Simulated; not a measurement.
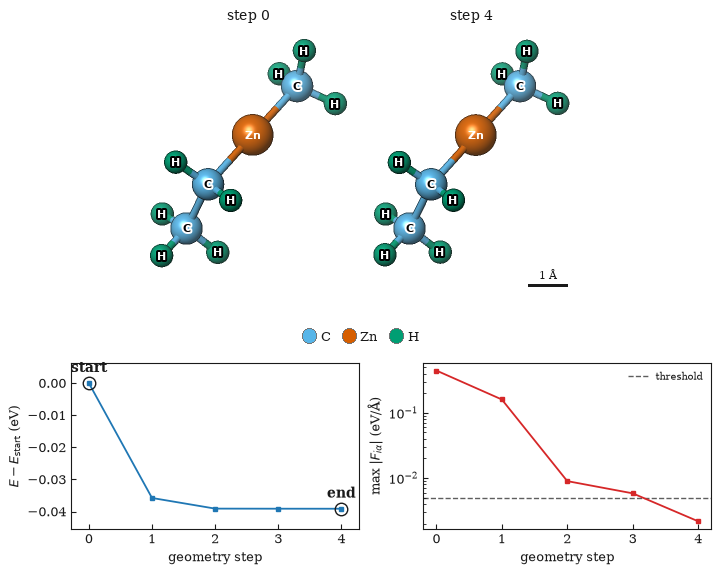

First and last geometry of a relaxation of C₃H₈Zn, with the history of the run. The picture is a ball-and-stick view, seen from a free direction.

The start comes from PBE-D4/def2-SVP.

Theory: RKS PBE0-D4/def2-TZVP. (force threshold 0.005 eV/Å; at most 150 steps)

Q: Did the run converge, and what did it change?

A: It converged. The largest move after the best rigid fit is that of an H atom, 0.029 Å. Largest moves by element: H 0.029 Å, C 0.013 Å, Zn 0.009 Å. Among the contacts that change: C–H 1.113 → 1.096 Å, C–C 1.536 → 1.529 Å, C–Zn 1.961 → 1.955 Å, C–Zn 1.950 → 1.945 Å. After 4 geometry steps the energy has fallen by 0.039 eV. Largest force component: 0.45 eV/Å at the start, 0.0022 eV/Å at the end.

Cost: a run of the PBE0-D4/def2-TZVP relaxation behind this (12 atoms in its input) took 10 s on one NVIDIA H100 GPU, with 2 threads of AMD EPYC 7R13. The host and GPU were shared, and the program was a development build.
